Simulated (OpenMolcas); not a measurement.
# Excited-state calculation, with input and output: As2 (part 1 of 2)

As2, computed with MC-PDFT (trevPBE)/ANO-RCC-VDZP, DKH2 (OpenMolcas 26.06).

The geometry comes from this level: PBE0-D4/def2-TZVP.

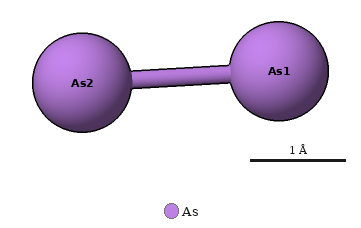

Fig. 1: The structure (ball-and-stick view, seen at a tilt; atoms are numbered from 1 in the order of the input). Bond lengths as drawn: As–As 2.09 Å.

Summary:

```json
{"quantity": "outcome", "value": "converged"}
{"quantity": "total energy", "value": "−4521.113054 hartree"}
{"quantity": "basis functions", "value": "54"}
{"quantity": "hardware", "value": "1 thread of Arm Neoverse V2, 24 GiB of memory available, shared host"}
{"quantity": "wall time", "value": "6.6 s"}
{"quantity": "peak memory", "value": "0.42 GiB"}
```

The input:
```
&GATEWAY
  Coord
  2
  bohr
  As     0.00000000     0.00000000     0.00468652
  As     0.00000000     0.00000000     3.95234329
  Basis=ANO-RCC-VDZP
  Group=NoSym

&SEWARD

&RASSCF
  FileOrb=$CurrDir/step2.RasOrb
  Spin=1
  Nactel=10 0 0
  Inactive=28
  Ras2=8
  CIRoot=3 3 1
  OrbListing=Nothing
  OrbAppear=Compact
  CMSI

&MCPDFT
  KSDFT=T:revPBE
  MSPDFT
```

Launched with:
```bash
export MOLCAS_MEM=1860
pymolcas step4.input > step4.log
```

The program's output:
```
--- Start Module: gateway ---

                                              &GATEWAY

                       available to each process: 1.9 GB of memory, 1 thread

++    Symmetry information:
      ---------------------

                    Character Table for C1

                             E
                    a        1  x, y, xy, Rz, z, xz, Ry, yz, Rx, I
--

++    Basis set information:
      ----------------------

      Basis set label: AS.ANO-RCC...5S4P2D.

      Electronic valence basis set:
      ------------------
      Associated Effective Charge  33.000000 au
      Associated Actual Charge     33.000000 au
      Nuclear Model: Point charge

      Shell  nPrim  nBasis  Cartesian Spherical Contaminant
         s      20       5        X
         p      17       4        X
         d      11       2                 X
--

++    Molecular structure info:
      -------------------------

                    ************************************************
                    **** Cartesian Coordinates / bohr, angstrom ****
                    ************************************************

     Center  Label                x              y              z                     x              y              z
        1      AS1              0.000000       0.000000       0.004687              0.000000       0.000000       0.002480
        2      AS2              0.000000       0.000000       3.952343              0.000000       0.000000       2.091490
--

            Nuclear Potential Energy            275.85984888 au

--- Stop Module: gateway /rc=_RC_ALL_IS_WELL_ ---

--- Start Module: seward ---

                                              &SEWARD

                       available to each process: 1.9 GB of memory, 1 thread

               SEWARD will generate:
                  Multipole Moment integrals up to order  2
                  Kinetic Energy integrals
                  Nuclear Attraction integrals (point charge)
                  One-Electron Hamiltonian integrals
                  Velocity integrals
                  Relativistic Douglas-Kroll-Hess integrals:
                    - Parametrization         : EXP
                    - DKH order of Hamiltonian: 2
                    - DKH order of Properties : 0
                         - multipole moment operators
                         - electric potential operators
                         - contact operators
                  Orbital angular momentum around (  0.0000   0.0000   1.9785 )
                  Velocity quadrupole around (  0.0000   0.0000   1.9785 )
                  Atomic mean-field integrals
                  Two-Electron Repulsion integrals

                   Integrals are discarded if absolute value <: 1.00E-14
                   Integral cutoff threshold is set to       <: 1.00E-16

            Nuclear Potential Energy            275.85984888 au

      Basis set specifications :
      Symmetry species         a
      Basis functions           54

--- Stop Module: seward /rc=_RC_ALL_IS_WELL_ ---
--- Module seward spent 3 seconds ---

--- Start Module: rasscf ---

                                              &RASSCF

                       available to each process: 1.9 GB of memory, 1 thread

      Header of the ONEINT file:
      --------------------------

      OrdInt status: non-squared

      Cartesian coordinates in angstrom:
      -----------------------------------------------------
      No.  Label        X            Y            Z
      -----------------------------------------------------
       1   AS1        0.00000000   0.00000000   0.00248000
       2   AS2        0.00000000   0.00000000   2.09149000
      -----------------------------------------------------
      Nuclear repulsion energy =  275.85984888

++    Wave function specifications:
      -----------------------------

      Number of closed shell electrons          56
      Number of electrons in active shells      10
      Max number of holes in RAS1 space          0
      Max nr of electrons in RAS3 space          0
      Number of inactive orbitals               28
      Number of active orbitals                  8
      Number of secondary orbitals              18
      Spin quantum number                      0.0
      State symmetry                             1
--

++    Orbital specifications:
      -----------------------

      Symmetry species                           1
                                                 a
      Frozen orbitals                            0
      Inactive orbitals                         28
      Active orbitals                            8
      RAS1 orbitals                              0
      RAS2 orbitals                              8
      RAS3 orbitals                              0
      Secondary orbitals                        18
      Deleted orbitals                           0
      Number of basis functions                 54
--

++    CI expansion specifications:
      ----------------------------

      Number of CSFs                          1176
      Number of spin combinations             1596
      Number of determinants                  3136
      Number of root(s) required                 3
      Root chosen for geometry opt.              3
      CI roots used                              1     2     3
      weights                                0.333 0.333 0.333
      highest root included in the CI            3
      max. size of the explicit Hamiltonian    200
--

++    Optimization specifications:
      ----------------------------

      RASSCF algorithm: Conventional
      Maximum number of macro iterations       200
      Maximum number of SX iterations          100
      Threshold for RASSCF energy            1.000E-08
      Threshold for max MO rotation          1.000E-01
      Threshold for max BLB element          1.000E-04
      Level shift parameter                  5.000E-01
      Make Quasi-Newton update
--

      The MO-coefficients are taken from the file:
      step2.RasOrb
      Title: RASSCF average (pseudo-natural) orbitals

      Total molecular charge    0.00

      ************************************************************************************************************************
      *                                            Wave function control section                                             *
      ************************************************************************************************************************

                                         RASSCF iterations: Energy and convergence statistics
                                         ----------------------------------------------------

          iter iter root      energy       change     param      element    value   shift minimum  type update hh:mm:ss
 Nr of preliminary CI iterations:   5
      Total energies have been shifted. Add                -4000.00 au
        1   1    8    0  -517.88526949    0.00E+00  -2.60E-02   31  51 1  1.63E-02*  0.17   0.00    SX    NO    0:00:00
        2   1    7    0  -517.88631794   -1.05E-03*  8.19E-03   31  51 1  3.13E-03*  0.17   0.00    SX    NO    0:00:00
        3   7    7    0  -517.88677724   -4.59E-04*  3.28E-02   31  51 1  1.50E-02*  0.18   0.00    SX    NO    0:00:00
        4   4    6    0  -517.88807556   -1.30E-03*  1.56E-02   31  51 1  4.08E-03*  0.17   0.00    SX    NO    0:00:00
        5   3    6    0  -517.88825561   -1.80E-04*  9.68E-03   31  40 1 -1.68E-03*  0.17   1.64    LS   YES    0:00:00
        6   4    6    0  -517.88828839   -3.28E-05*  5.33E-03   18  41 1 -1.37E-03*  0.17   1.04    QN   YES    0:00:00
        7   3    5    0  -517.88829808   -9.69E-06*  2.20E-03   31  40 1 -5.31E-04*  0.17   1.42    LS   YES    0:00:00
        8   3    5    0  -517.88829901   -9.25E-07*  1.08E-03   23  52 1  4.09E-04*  0.17   1.01    QN   YES    0:00:00
        9   4    5    0  -517.88829991   -9.05E-07*  3.50E-04   31  40 1 -1.17E-04*  0.17   1.28    QN   YES    0:00:00
       10   3    4    0  -517.88830000   -8.94E-08*  6.50E-05   14  54 1 -2.29E-05   0.17   1.12    QN   YES    0:00:00
       11   1    4    0  -517.88830001   -4.01E-09  -2.90E-05   33  39 1  6.66E-06   0.17   1.23    QN   YES    0:00:00
      Convergence after 11 iterations
       12   1    4    0  -517.88830001   -3.47E-10  -2.90E-05   33  39 1  1.81E-06   0.17   1.23    QN   YES    0:00:00

    CMS INTERMEDIATE-STATE OPTIMIZATION
     START MATRIX          XMS INTERMEDIATE STATES
     OPT ALGO                               NEWTON
     Q_a-a THRESHOLD                      1.00E-08
     GRAD  THRESHOLD                      1.00E-10
     MAX CYCLES                                100
     MIN CYCLES                                  5
 =======================================================================
      Cycle       Q_a-a        Difference  # Pos.     Largest    Step
                                           Hessian    Gradient   Scaled
 -----------------------------------------------------------------------
         0     47.90617488     0.00E+000      0     0.0000E+000   1.0
         1     47.90617701     2.13E-006      2     3.9459E-005   1.0
         2     47.90618341     6.40E-006      2     9.9995E-004   1.0
         3     47.90620902     2.56E-005      2     1.9997E-003   1.0
         4     47.90631152     1.02E-004      2     3.9979E-003   1.0
         5     47.90672229     4.11E-004      2     7.9836E-003   1.0
         6     47.90837798     1.66E-003      2     1.5868E-002   1.0
         7     47.91519282     6.81E-003      2     3.0917E-002   1.0
         8     47.93440809     1.92E-002      2     5.4203E-002   1.0
         9     47.93589050     1.48E-003      2     2.3352E-002   1.0
        10     47.93684609     9.56E-004      2     9.4356E-003   1.0
        11     47.94069873     3.85E-003      2     1.8209E-002   1.0
        12     47.95537304     1.47E-002      2     3.2316E-002   1.0
        13     47.95717795     1.80E-003      1     3.0173E-002   1.0
        14     47.95972575     2.55E-003      1     3.3142E-002   1.0
        15     47.95995051     2.25E-004      0     8.0569E-003   1.0
        16     47.95995263     2.12E-006      0     2.6398E-004   1.0
        17     47.95995263     1.32E-009      0     1.7323E-005   1.0
        18     47.95995263     2.84E-014      0     5.8319E-009   1.0
        19     47.95995263     1.42E-014      0     6.9272E-016   1.0
    CONVERGENCE REACHED
 =======================================================================

 =======================================================================

           Do_Rotate.txt is found in scratch directory.
           Following properties are for CMS intermediate states.

 =======================================================================

      ************************************************************************************************************************
                                                      Wave function printout:
                       occupation of active orbitals, and spin coupling of open shells (u,d: Spin up or down)
      ************************************************************************************************************************

      Note: transformation to natural orbitals
      has been made, which may change the order of the CSFs.

      printout of CI-coefficients larger than  0.05 for root  1
      energy=   -4517.957408
      conf/sym  11111111     Coeff  Weight
             1  22222000   0.83707 0.70069
             4  2222u0d0  -0.31004 0.09612
             6  22220020  -0.14738 0.02172
            11  222u2d00   0.31004 0.09612
            14  222udud0  -0.13366 0.01786
            15  222uudd0   0.06031 0.00364
            43  22u2d0ud  -0.05400 0.00292
            45  22u2u0dd  -0.05928 0.00351
            91  22202200  -0.14738 0.02172
           117  22ud2u0d  -0.05400 0.00292
           185  22022002  -0.05039 0.00254
           294  22uu2d0d  -0.05928 0.00351

      printout of CI-coefficients larger than  0.05 for root  2
      energy=   -4517.853745
      conf/sym  11111111     Coeff  Weight
             1  22222000   0.29833 0.08900
             2  2222ud00  -0.48627 0.23646
             4  2222u0d0   0.41292 0.17051
             6  22220020  -0.05253 0.00276
            11  222u2d00  -0.45696 0.20881
            13  222u20d0   0.49066 0.24075
            16  222u02d0  -0.05227 0.00273
            47  22u2002d  -0.06018 0.00362
            91  22202200  -0.05253 0.00276
            95  2220ud20   0.05260 0.00277
           384  22u0220d   0.06631 0.00440

      printout of CI-coefficients larger than  0.05 for root  3
      energy=   -4517.853747
      conf/sym  11111111     Coeff  Weight
             1  22222000  -0.29835 0.08902
             2  2222ud00  -0.49076 0.24085
             4  2222u0d0  -0.45695 0.20880
             6  22220020   0.05253 0.00276
            11  222u2d00   0.41293 0.17051
            13  222u20d0   0.48616 0.23635
            16  222u02d0  -0.05260 0.00277
            47  22u2002d   0.06630 0.00440
            91  22202200   0.05253 0.00276
            95  2220ud20   0.05226 0.00273
           384  22u0220d  -0.06018 0.00362

      Natural orbitals and occupation numbers for root  1
      sym 1:   1.993264   1.986109   1.966436   1.893224   1.893233   0.116745   0.116741   0.034249

      Natural orbitals and occupation numbers for root  2
      sym 1:   1.992802   1.985682   1.965376   1.403527   1.968720   0.602553   0.047740   0.033600

      Natural orbitals and occupation numbers for root  3
      sym 1:   1.992801   1.985679   1.965378   1.968722   1.403551   0.602527   0.047742   0.033601

      ************************************************************************************************************************
      *                                                    Final results                                                     *
      ************************************************************************************************************************

++    Final optimization conditions:
      ------------------------------

      Average CI energy                           -4517.88830001
      RASSCF energy for state  3                  -4517.85374692
      Super-CI energy                                -0.00000000
      RASSCF energy change                            0.00000000
      Max change in MO coefficients              -2.111E-05
      Max non-diagonal density matrix element    -2.898E-05
      Maximum BLB matrix element                  1.810E-06
      (orbital pair  33,  39 in symmetry   1)
      Norm of electronic gradient            3.899E-02
--

      Final state energy(ies):
      ------------------------

::    RASSCF root number  1 Total energy:  -4517.95740840
::    RASSCF root number  2 Total energy:  -4517.85374470
::    RASSCF root number  3 Total energy:  -4517.85374692
      Von Neumann Entropy (Root   1) =  0.76766

      Mulliken population analysis for root number:  1
      -----------------------------------------------

++    Molecular charges:
      ------------------

      Mulliken charges per centre
      ---------------------------

                AS1     AS2
      Total   33.0000 33.0000

      N-E      0.0000 -0.0000

      Total electronic charge=   66.000000

      Total            charge=   -0.000000
--

      Expectation values of various properties for root number:  1
      -----------------------------------------------------------

++    Molecular properties:
      ---------------------

      Charge (e):
                      =   -0.0000
      Dipole Moment (debye):
      Origin of the operator (angstrom)=    0.0000    0.0000    1.0470
                   X=  2.4768E-10               Y= -1.3233E-10               Z= -5.0019E-05           Total=  5.0019E-05
      Quadrupole Moment (debye*angstrom):
      Origin of the operator (angstrom)=    0.0000    0.0000    1.0470
                  XX= -3.5999E+01              XY=  1.4413E-05              XZ= -2.6806E-09              YY= -3.5998E+01
                  YZ=  5.2929E-09              ZZ= -3.4956E+01
      In traceless form (debye*angstrom)
                  XX= -5.2158E-01              XY=  2.1620E-05              XZ= -4.0209E-09              YY= -5.2130E-01
                  YZ=  7.9393E-09              ZZ=  1.0429E+00
--

      LoProp population analysis for root number:  1
      -----------------------------------------------

++    LoProp analysis:
      ----------------

++    Static properties:
      ------------------

      LoProp Charges per center

                   AS1      AS2
      Nuclear     33.0000  33.0000
      Electronic -33.0000 -33.0000

      Total        0.0000  -0.0000
--

      Natural Bond Order analysis for root number:  1
```
